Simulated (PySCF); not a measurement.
# One shape, several levels: singlet PO+

Wanted: a comparison of 6 runs (B2PLYP/cc-pVTZ, PBE0/cc-pVTZ, SVWN5/cc-pVTZ, r2SCAN/cc-pVTZ, revPBE/cc-pVTZ, wB97X/cc-pVTZ) of singlet PO+. The job is set up through a Python script.

The calculation is run with PySCF 2.14.0.

2 further runs of the same task are left out: 2 set aside as unsound or not needed. Runs told in other sessions of the task aren't counted.

## (1) The molecule

PO+ has 2 atoms, charge +1, and is taken as a singlet. As SMILES of the parent species, `O=[P]`. Geometry: relaxed at GFN2-xTB. That shape belongs to the parent species and isn't relaxed for this state.

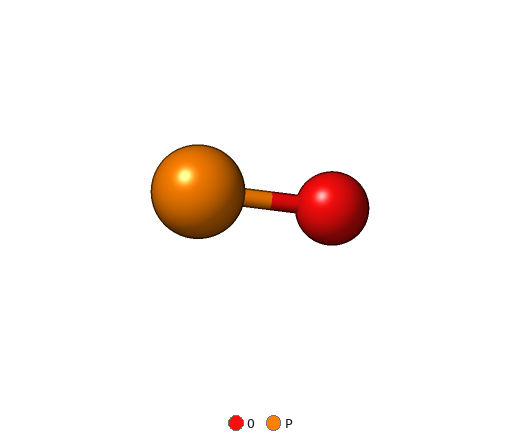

Viewed from a chosen angle; oxygen red, phosphorus orange.

## (2) A single-point energy at B2PLYP/cc-pVTZ (run 1)

Contents of run.py:

```python
from pyscf import gto, dft, mp

molecule = gto.M(
    atom='''
O      0.000000     0.000000     0.000000
P      0.000000     0.000000     2.749722
''',
    max_memory=1860,
    basis='cc-pvtz',
    charge=1,
    spin=0,
    verbose=3,
    unit='bohr',
)

calc0 = dft.RKS(molecule, xc='0.53*HF + 0.47*B88, 0.73*LYP')
calc0.grids.level = 5
calc0.conv_tol = 1e-10
calc0.kernel()
if not calc0.converged:
    calc0 = calc0.newton().run(calc0.mo_coeff, calc0.mo_occ)

pt = mp.MP2(calc0, frozen=6).run()
e_tot = calc0.e_tot + 0.27 * pt.e_corr
print('PT2 part  %.8f' % (0.27 * pt.e_corr))
print(f'total energy: {e_tot:.8f} hartree')
```

The run is started by

```
$ OMP_NUM_THREADS=1 python run.py
```

Log:

```text
converged SCF energy = -415.989775821764
E(RMP2) = -416.456781771881  E_corr = -0.46700595011771
E(SCS-RMP2) = -416.445273914559  E_corr = -0.455498092795258
PT2 part  -0.12609161
total energy: -416.11586743 hartree
```

Wall time 4.5 s (1 thread of Arm Neoverse V1, shared host); peak memory 0.3 GiB.

## (3) The energy at PBE0/cc-pVTZ (run 2)

Contents of calc.py:

```python
from pyscf import gto, dft

mol = gto.M(
    atom='''
O        0.000000       0.000000       0.000000
P        0.000000       0.000000       1.455090
''',
    basis='cc-pvtz',
    spin=0,
    max_memory=1860,
    verbose=3,
    charge=1,
)

mf = dft.RKS(mol)
mf.xc = 'pbe0'
mf.conv_tol = 1e-10
mf.grids.level = 5
mf.kernel()
if not mf.converged:
    mf = mf.newton().run(mf.mo_coeff, mf.mo_occ)

e_final = mf.e_tot
print('Final energy', e_final)
```

The run is started by

```
$ OMP_NUM_THREADS=1 python calc.py
```

Log:

```text
converged SCF energy = -416.055258417908
Final energy -416.0552584179083
```

Wall time 3.9 s (1 thread of Arm Neoverse V1, shared host); peak memory 0.3 GiB.

## (4) A single-point energy at SVWN5/cc-pVTZ (run 3)

Contents of start.xyz:

```xyz
2
OP
O      0.000000     0.000000     0.000000
P      0.000000     0.000000     1.455090
```

Contents of calc.py:

```python
from pyscf import gto, dft

system = gto.M(
    atom='start.xyz',
    max_memory=1860,
    charge=1,
    basis='cc-pvtz',
    spin=0,
    verbose=3,
)

mf = dft.RKS(system, xc='svwn')
mf.grids.level = 5
mf.conv_tol = 1e-10
mf.kernel()
if not mf.converged:
    mf = mf.newton().run(mf.mo_coeff, mf.mo_occ)

e_tot = mf.e_tot
print('Final energy', e_tot)
```

The run is started by

```
$ OMP_NUM_THREADS=1 python calc.py
```

Log:

```text
converged SCF energy = -414.487980514976
Final energy -414.487980514976
```

Run time: 2.8 s. Hardware: 1 thread of Arm Neoverse V1, shared host; peak memory 0.2 GiB.

Runs 4 to 5 aren't shown in full; the table further down has their settings and results.

## (5) A single-point energy at wB97X/cc-pVTZ (run 6)

Contents of input.py:

```python
from pyscf import gto, dft

molecule = gto.M(
    atom='''
O      0.000000     0.000000     0.000000
P      0.000000     0.000000     2.749722
''',
    unit='bohr',
    basis='cc-pvtz',
    verbose=4,
    max_memory=1860,
    spin=0,
    charge=1,
)

calc0 = dft.RKS(molecule)
calc0.xc = 'wb97x'
calc0.grids.level = 5
calc0.conv_tol = 1e-10
calc0.kernel()
if not calc0.converged:
    calc0 = calc0.newton().run(calc0.mo_coeff, calc0.mo_occ)

etot = calc0.e_tot
print('Final energy', etot)
```

The run is started by

```
$ OMP_NUM_THREADS=1 python input.py
```

Log:

```text
PySCF version 2.14.0

[INPUT] num. atoms = 2
[INPUT] num. electrons = 22
[INPUT] charge = 1
[INPUT] spin (= nelec alpha-beta = 2S) = 0
[INPUT] symmetry False subgroup None
[INPUT] Mole.unit = bohr
[INPUT] Symbol           X                Y                Z      unit          X                Y                Z       unit  Magmom
[INPUT]  1 O      0.000000000000   0.000000000000   0.000000000000 AA    0.000000000000   0.000000000000   0.000000000000 Bohr   0.0
[INPUT]  2 P      0.000000000000   0.000000000000   1.455090218765 AA    0.000000000000   0.000000000000   2.749722000000 Bohr   0.0

nuclear repulsion = 43.6407753220144
number of shells = 18
number of NR pGTOs = 101
number of NR cGTOs = 64
basis = cc-pvtz
ecp = {}

[... 50 lines left out ...]
converged SCF energy = -416.239837381539
Final energy -416.23983738153913
```

Wall time 5.4 s (1 thread of Arm Neoverse V1, shared host); peak memory 0.3 GiB.

## (6) Overview of the runs

| run | level | frozen core orbitals | energy (Eh) | HOMO energy (eV) | LUMO energy (eV) | HOMO–LUMO gap (eV) | wall time |
| --- | --- | --- | --- | --- | --- | --- | --- |
| 1 | B2PLYP/cc-pVTZ | 6 | -416.115867 | -20.90 | -9.97 | 10.94 | 4.5 s |
| 2 | PBE0/cc-pVTZ | – | -416.055258 | -19.55 | -11.40 | 8.15 | 3.9 s |
| 3 | SVWN5/cc-pVTZ | – | -414.487981 | -18.03 | -12.57 | 5.47 | 2.8 s |
| 4 | r2SCAN/cc-pVTZ | – | -416.204807 | -18.29 | -12.30 | 6.00 | 7.5 s |
| 5 | revPBE/cc-pVTZ | – | -416.189979 | -17.87 | -12.34 | 5.52 | 4.2 s |
| 6 | wB97X/cc-pVTZ | – | -416.239837 | -22.01 | -8.98 | 13.03 | 5.4 s |

## (7) Results

| quantity | value |
| --- | --- |
| run 6: total energy | -416.23984 Eh |
| run 6: HOMO energy | -22.01 eV |
| run 6: LUMO energy | -8.98 eV |
| run 6: HOMO–LUMO gap | 13.03 eV |

What this shows: The HOMO–LUMO gap runs from 5.47 eV (SVWN5/cc-pVTZ) to 13.03 eV (wB97X/cc-pVTZ). Totals of different functionals can't be ranked against each other. All runs together took 28 s, the longest 7.5 s.
